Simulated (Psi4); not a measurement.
## Geometry relaxation of SiF4

SiF4, computed with r2SCAN/cc-pVTZ, RKS, dispersion D4 (Psi4 1.11).

The geometry comes from this level: PBE0-D4/def2-TZVP.

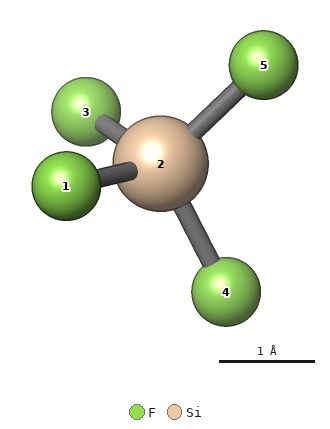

Figure 1. The structure as given in the input (ball-and-stick view, seen at a tilt; atoms are numbered from 1 in the order of the input). Bond lengths as drawn: F–Si 1.56 Å.

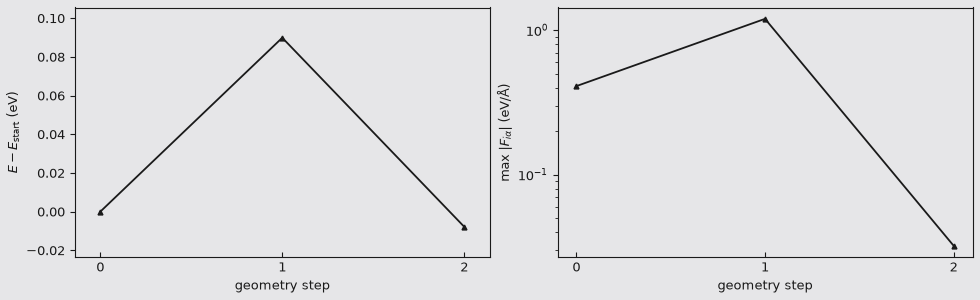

Figure 2. Progress of the relaxation, step by step (steps are counted from 0). After 2 geometry steps the energy has fallen by 0.008 eV. Largest force component: 0.41 eV/Å at the start, 0.032 eV/Å at the end. The largest moves after the best rigid fit, 0.010 Å, are those of F1, F3, F4 and F5. Si stays in place. Among the contacts that change: F1–Si2 1.562 → 1.572 Å. (Atoms are counted from 1 in the order of the input.)

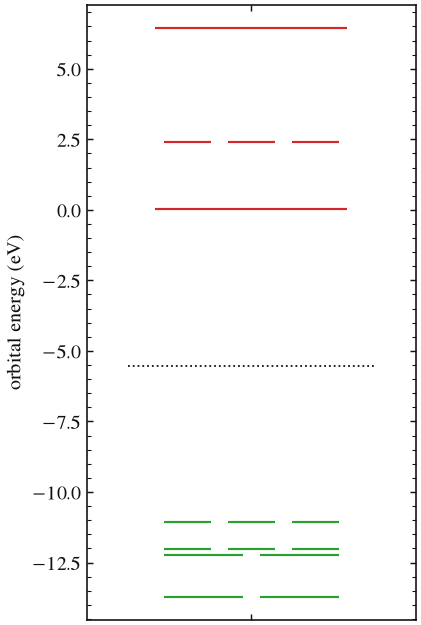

Figure 3. Orbital energies near the frontier; the dotted line parts filled from empty levels, and levels within 0.02 eV of each other stand side by side. Highest filled −11.07 eV, lowest empty 0.03 eV, 11.10 eV apart.

The input that produced these results follows, with the program's output.

Input (f4si_ase.py):
```python
import numpy as np
from ase.calculators.psi4 import Psi4
from ase.io import read
from ase.optimize import BFGSLineSearch

mol = read('f4si.xyz')
calc = Psi4(atoms=mol, method='r2scan-d4', basis='cc-pVTZ', memory='1600MB', num_threads=1, charge=0, multiplicity=1, label='calc')
mol.calc = calc

opt = BFGSLineSearch(mol)
done = opt.run(fmax=0.05, steps=40)
print('converged:', done)
for s, p in zip(mol.symbols, mol.positions):
    print(f'{s:2s} {p[0]:12.6f} {p[1]:12.6f} {p[2]:12.6f}')
```

File f4si.xyz:
```
5
F4Si
F      0.143200    -0.791930     1.338460
Si     0.000000     0.000000     0.000000
F     -1.047100     1.144420     0.181750
F     -0.477230    -0.967810    -1.129040
F      1.381130     0.615320    -0.391170
```

Command:
```bash
python f4si_ase.py
```

Output:
```
gradient() will perform analytic gradient computation.

   => Loading Basis Set <=

    Name: CC-PVTZ
    Role: ORBITAL
    Keyword: BASIS

   => R2SCAN-D4(BJ,EEQ)ATM: Empirical Dispersion <=

        a1 =       0.515592
        a2 =       5.773429
       alp =      16.000000
        s6 =       1.000000
        s8 =       0.601875
        s9 =       1.000000
        ga =       3.000000
        gc =       2.000000
        wf =       6.000000

         ---------------------------------------------------------
                                   SCF
                              RKS Reference
                        1 Threads,   1525 MiB Core
         ---------------------------------------------------------

  ==> Geometry <==

    Molecular point group: c1
    Full point group: C1

    Geometry (in Angstrom), charge = 0, multiplicity = 1:

       Center              X                  Y                   Z               Mass
    ------------   -----------------  -----------------  -----------------  -----------------
         F            0.144156445111    -0.797017995084     1.346614113341    18.998403162730
         SI          -0.000020898788     0.000147284176    -0.000117023630    27.976926534650
         F           -1.053540451653     1.151575159358     0.183184300303    18.998403162730
         F           -0.480547826791    -0.973886401853    -1.135875393711    18.998403162730
         F            1.389962608754     0.619112347847    -0.393750691687    18.998403162730

  Running in c1 symmetry.

  Rotational constants: A =      0.13475  B =      0.13473  C =      0.13471 [cm^-1]
  Rotational constants: A =   4039.63267  B =   4039.05420  C =   4038.50402 [MHz]
  Nuclear repulsion =  269.923407998530138

  Charge       = 0
  Multiplicity = 1
  Electrons    = 50
  Nalpha       = 25
  Nbeta        = 25

  ==> Algorithm <==

  SCF Algorithm Type is DF.
  DIIS enabled.
  MOM disabled.
  Fractional occupation disabled.
  Guess Type is SAD.
  Energy threshold   = 1.00e-08
  Density threshold  = 1.00e-08
  Integral threshold = 1.00e-12

  ==> Primary Basis <==

  Basis Set: CC-PVTZ
    Blend: CC-PVTZ
    Number of shells: 52
    Number of basis functions: 154
    Number of Cartesian functions: 179
    Spherical Harmonics?: true
    Max angular momentum: 3

  ==> DFT Potential <==

   => LibXC <=

    Version 7.1.2

   => Composite Functional: R2SCAN-D4BJEEQATM <=

    r2SCAN Meta-GGA XC Functional  (0.1021/acs.jpclett.0c02405)

    Deriv               =              1
    GGA                 =           TRUE
    Meta                =           TRUE

    Exchange Hybrid     =          FALSE
    MP2 Hybrid          =          FALSE

   => Exchange Functionals <=

    1.0000   XC_MGGA_X_R2SCAN

   => Correlation Functionals <=

    1.0000   XC_MGGA_C_R2SCAN

   => LibXC Density Thresholds  <==

    XC_MGGA_C_R2SCAN:  1.00E-15
    XC_MGGA_X_R2SCAN:  1.00E-11

   => Molecular Quadrature <=

    Radial Scheme          =       TREUTLER
    Pruning Scheme         =           NONE
    Nuclear Scheme         =       TREUTLER

    Blocking Scheme        =         OCTREE
    BS radius alpha        =              1
    Pruning alpha          =              1
    Radial Points          =             75
    Spherical Points       =            302
    Total Points           =         108933
    Total Blocks           =            878
    Max Points             =            256
    Max Functions          =            154
    Weights Tolerance      =       1.00E-15

   => Loading Basis Set <=

    Name: (CC-PVTZ AUX)
    Role: JKFIT
    Keyword: DF_BASIS_SCF

  ==> Integral Setup <==

  DFHelper Memory: AOs need 0.081 GiB; user supplied 0.256 GiB.
  SCF_SUBTYPE=INCORE selected. In-core MEM_DF algorithm will be used.
  Using in-core AOs.

  ==> MemDFJK: Density-Fitted J/K Matrices <==

    J tasked:                   Yes
    K tasked:                    No
    wK tasked:                   No
    Memory [MiB]:               262
    Algorithm:                 Core
    Schwarz Cutoff:           1E-12
    Mask sparsity (%):       3.4744
    Fitting Condition:        1E-10

   => Auxiliary Basis Set <=

  Basis Set: (CC-PVTZ AUX)
    Blend: CC-PVTZ-JKFIT
    Number of shells: 137
    Number of basis functions: 437
    Number of Cartesian functions: 529
    Spherical Harmonics?: true
    Max angular momentum: 4

  Cached 100.0% of DFT collocation blocks in 0.861 [GiB].

  Minimum eigenvalue in the overlap matrix is 3.0897675916E-03.
  Reciprocal condition number of the overlap matrix is 7.3691183837E-04.
    Using symmetric orthogonalization.

  ==> Pre-Iterations <==

  SCF Guess: Superposition of Atomic Densities via on-the-fly atomic UHF (no occupation information).

   -------------------------
    Irrep   Nso     Nmo
   -------------------------
     A        154     154
   -------------------------
    Total     154     154
   -------------------------

  ==> Iterations <==

                           Total Energy        Delta E     RMS |[F,P]|

   @DF-RKS iter SAD:  -688.62571019384461   -6.88626e+02   0.00000e+00
   @DF-RKS iter   1:  -688.98012327475305   -3.54413e-01   4.85301e-03 ADIIS/DIIS
   @DF-RKS iter   2:  -688.78994598850829    1.90177e-01   7.28231e-03 ADIIS/DIIS
   @DF-RKS iter   3:  -689.12417708235705   -3.34231e-01   5.00672e-04 ADIIS/DIIS
   @DF-RKS iter   4:  -689.12594857422880   -1.77149e-03   4.04960e-05 DIIS
   @DF-RKS iter   5:  -689.12595926215602   -1.06879e-05   1.02053e-05 DIIS
   @DF-RKS iter   6:  -689.12595981907941   -5.56923e-07   1.76588e-06 DIIS
   @DF-RKS iter   7:  -689.12595983462268   -1.55433e-08   8.52346e-07 DIIS
   @DF-RKS iter   8:  -689.12595983930441   -4.68174e-09   1.26624e-07 DIIS
   @DF-RKS iter   9:  -689.12595983941571   -1.11299e-10   3.25512e-09 DIIS
  Energy and wave function converged.

  ==> Post-Iterations <==

   Electrons on quadrature grid:
      Ntotal   =   49.9999935401 ; deviation = -6.460e-06

    Orbital Energies [Eh]
    ---------------------

    Doubly Occupied:

       1A    -65.984547     2A    -24.525869     3A    -24.525833
       4A    -24.525823     5A    -24.525746     6A     -5.340253
       7A     -3.682398     8A     -3.682398     9A     -3.682395
      10A     -1.220803    11A     -1.187697    12A     -1.187644
      13A     -1.187586    14A     -0.573566    15A     -0.504310
      16A     -0.504288    17A     -0.504256    18A     -0.449172
      19A     -0.449167    20A     -0.441961    21A     -0.441947
      22A     -0.441939    23A     -0.407038    24A     -0.406998
      25A     -0.406984

    Virtual:

      26A      0.001190    27A      0.087723    28A      0.087808
      29A      0.087837    30A      0.236911    31A      0.253845
      32A      0.253888    33A      0.253902    34A      0.358806
      35A      0.358868    36A      0.424073    37A      0.424120
      38A      0.424163    39A      0.688165    40A      0.716261
      41A      0.716269    42A      0.716296    43A      0.778972
      44A      0.778981    45A      0.817951    46A      0.818038
      47A      0.818073    48A      0.950205    49A      0.950225
      50A      0.950254    51A      1.020635    52A      1.020702
      53A      1.020795    54A      1.085222    55A      1.085252
      56A      1.114695    57A      1.114825    58A      1.114858
      59A      1.268402    60A      1.310032    61A      1.310132
      62A      1.310262    63A      1.515097    64A      1.515139
      65A      1.515184    66A      1.757311    67A      1.897429
      68A      1.897488    69A      1.897522    70A      1.938656
      71A      1.938661    72A      2.160142    73A      2.160275
      74A      2.160411    75A      2.462303    76A      2.462387
      77A      2.462506    78A      2.541997    79A      2.578573
      80A      2.578707    81A      2.622180    82A      2.622374
      83A      2.622663    84A      2.638365    85A      2.638440
      86A      2.638582    87A      2.871105    88A      2.871194
      89A      2.871220    90A      3.883512    91A      4.651698
      92A      4.651756    93A      4.651796    94A      4.673429
      95A      4.673493    96A      4.673644    97A      4.693988
      98A      4.694046    99A      5.241564   100A      5.241838
     101A      5.241872   102A      5.370126   103A      6.876645
     104A      6.876693   105A      6.876790   106A      6.893847
     107A      6.893907   108A      6.913605   109A      6.913732
     110A      6.914044   111A      6.916682   112A      6.916699
     113A      6.916731   114A      6.918598   115A      6.918737
     116A      6.918879   117A      6.919045   118A      6.954851
     119A      6.973250   120A      6.991755   121A      6.991873
     122A      6.991945   123A      6.992599   124A      6.992771
     125A      6.992916   126A      7.020390   127A      7.020452
     128A      7.069480   129A      7.069527   130A      7.069597
     131A      8.278472   132A      8.278536   133A      8.278664
     134A      8.288592   135A      8.288680   136A      8.412924
     137A      8.412985   138A      8.413159   139A      8.646260
     140A      8.646346   141A      8.646418   142A      8.714801
     143A      8.715181   144A      8.715466   145A      8.715816
     146A      8.751333   147A      8.751486   148A      8.850254
     149A      8.850327   150A      8.850448   151A     10.967019
     152A     10.967239   153A     10.967379   154A     11.127590

    Final Occupation by Irrep:
              A
    DOCC [    25 ]
    NA   [    25 ]
    NB   [    25 ]

  @DF-RKS Final Energy:  -689.12595983941571

   => Energetics <=

    Nuclear Repulsion Energy =            269.9234079985301378
    One-Electron Energy =               -1496.1710607031450309
    Two-Electron Energy =                 599.9820645394906933
    DFT Exchange-Correlation Energy =     -62.8596597452006236
    Empirical Dispersion Energy =          -0.0007119290909037
    VV10 Nonlocal Energy =                  0.0000000000000000
    Total Energy =                       -689.1259598394157138

Computation Completed

Properties will be evaluated at   0.000000,   0.000000,   0.000000 [a0]

Properties computed using the SCF density matrix

 Multipole Moments:

 ------------------------------------------------------------------------------------
     Multipole            Electronic (a.u.)      Nuclear  (a.u.)        Total (a.u.)
 ------------------------------------------------------------------------------------

 L = 1.  Multiply by 2.5417464519 to convert [e a0] to [Debye]
 Dipole X            :         -0.0001943           -0.0000295           -0.0002238
 Dipole Y            :          0.0005938            0.0002078            0.0008016
 Dipole Z            :         -0.0004638           -0.0001651           -0.0006289
 Magnitude           :                                                    0.0010432

 ------------------------------------------------------------------------------------

	total time  =         13 seconds =       0.22 minutes

         ------------------------------------------------------------
                                   SCF GRAD
         ------------------------------------------------------------

  ==> Geometry <==

    Molecular point group: c1
    Full point group: C1

    Geometry (in Angstrom), charge = 0, multiplicity = 1:

       Center              X                  Y                   Z               Mass
    ------------   -----------------  -----------------  -----------------  -----------------
         F            0.144156445111    -0.797017995084     1.346614113341    18.998403162730
         SI          -0.000020898788     0.000147284176    -0.000117023630    27.976926534650
         F           -1.053540451653     1.151575159358     0.183184300303    18.998403162730
         F           -0.480547826791    -0.973886401853    -1.135875393711    18.998403162730
         F            1.389962608754     0.619112347847    -0.393750691687    18.998403162730

  Nuclear repulsion =  269.923407998530138

  ==> Basis Set <==

  Basis Set: CC-PVTZ
    Blend: CC-PVTZ
    Number of shells: 52
    Number of basis functions: 154
    Number of Cartesian functions: 179
    Spherical Harmonics?: true
    Max angular momentum: 3

  ==> DFJKGrad: Density-Fitted SCF Gradients <==

    Gradient:                    1
    J tasked:                  Yes
    K tasked:                   No
    wK tasked:                  No
    Integrals threads:           1
    Memory [MiB]:             1144
    Schwarz Cutoff:          1E-12
    Fitting Condition:       1E-10

   => Auxiliary Basis Set <=

  Basis Set: (CC-PVTZ AUX)
    Blend: CC-PVTZ-JKFIT
    Number of shells: 137
    Number of basis functions: 437
    Number of Cartesian functions: 529
    Spherical Harmonics?: true
    Max angular momentum: 4

  ==> DFT Potential <==

   => LibXC <=

    Version 7.1.2

   => Composite Functional: R2SCAN-D4BJEEQATM <=

    r2SCAN Meta-GGA XC Functional  (0.1021/acs.jpclett.0c02405)

    Deriv               =              1
    GGA                 =           TRUE
    Meta                =           TRUE

    Exchange Hybrid     =          FALSE
    MP2 Hybrid          =          FALSE

   => Exchange Functionals <=

    1.0000   XC_MGGA_X_R2SCAN

   => Correlation Functionals <=

    1.0000   XC_MGGA_C_R2SCAN

   => LibXC Density Thresholds  <==

    XC_MGGA_C_R2SCAN:  1.00E-15
    XC_MGGA_X_R2SCAN:  1.00E-11

   => Molecular Quadrature <=

    Radial Scheme          =       TREUTLER
    Pruning Scheme         =           NONE
    Nuclear Scheme         =       TREUTLER

    Blocking Scheme        =         OCTREE
    BS radius alpha        =              1
    Pruning alpha          =              1
    Radial Points          =             75
    Spherical Points       =            302
    Total Points           =         108933
    Total Blocks           =            878
    Max Points             =            256
    Max Functions          =            154
    Weights Tolerance      =       1.00E-15

  -Total Gradient:
     Atom            X                  Y                   Z
    ------   -----------------  -----------------  -----------------
       1       -0.000230260351     0.000094318763    -0.000240504339
       2       -0.000129671168     0.000107683018    -0.000055855695
       3        0.000197740348    -0.000599707749     0.000095512270
       4       -0.000127365355     0.000284719561     0.000626501256
       5       -0.000201734338    -0.000090303794     0.000078111655

	total time  =          5 seconds =       0.08 minutes
```

Trajectory as extended XYZ (Å, eV, eV/Å), 3 frames, from step=0 to step=2:
```
5
Properties=species:S:1:pos:R:3:forces:R:3 step=0 energy=-18752.06485
F     0.1432   -0.7919    1.3385    0.0477  -0.2405   0.3815
Si    0.0000    0.0000    0.0000    0.0027   0.0003   0.0010
F    -1.0471    1.1444    0.1817   -0.2926   0.3227   0.0724
F    -0.4772   -0.9678   -1.1290   -0.1490  -0.2860  -0.3081
F     1.3811    0.6153   -0.3912    0.4100   0.1680  -0.1123
5
Properties=species:S:1:pos:R:3:forces:R:3 step=1 energy=-18751.97491
F     0.1476   -0.8153    1.3760   -0.1270   0.6866  -1.1386
Si   -0.0001    0.0007   -0.0005    0.0267  -0.0246   0.0186
F    -1.0767    1.1773    0.1883    0.8784  -0.9473  -0.1643
F    -0.4925   -0.9958   -1.1605    0.3953   0.8226   0.9412
F     1.4218    0.6328   -0.4030   -1.1975  -0.5274   0.3363
5
Properties=species:S:1:pos:R:3:forces:R:3 step=2 energy=-18752.07266
F     0.1442   -0.7970    1.3466    0.0118  -0.0049   0.0124
Si    0.0000    0.0001   -0.0001    0.0067  -0.0055   0.0029
F    -1.0535    1.1516    0.1832   -0.0102   0.0308  -0.0049
F    -0.4805   -0.9739   -1.1359    0.0066  -0.0146  -0.0322
F     1.3900    0.6191   -0.3938    0.0104   0.0046  -0.0040
```

Key numbers:

- outcome: converged
- total energy: −689.125960 hartree
- dispersion energy: −0.000712 hartree
- basis functions: 154
- HOMO: −11.07 eV
- LUMO: 0.03 eV
- dipole moment: 0.00 D
- hardware: 1 thread of Intel Xeon @ 2.50GHz (Skylake/Cascade Lake), 160 GiB of memory available, shared host
- wall time: 82 s
- peak memory: 1.4 GiB
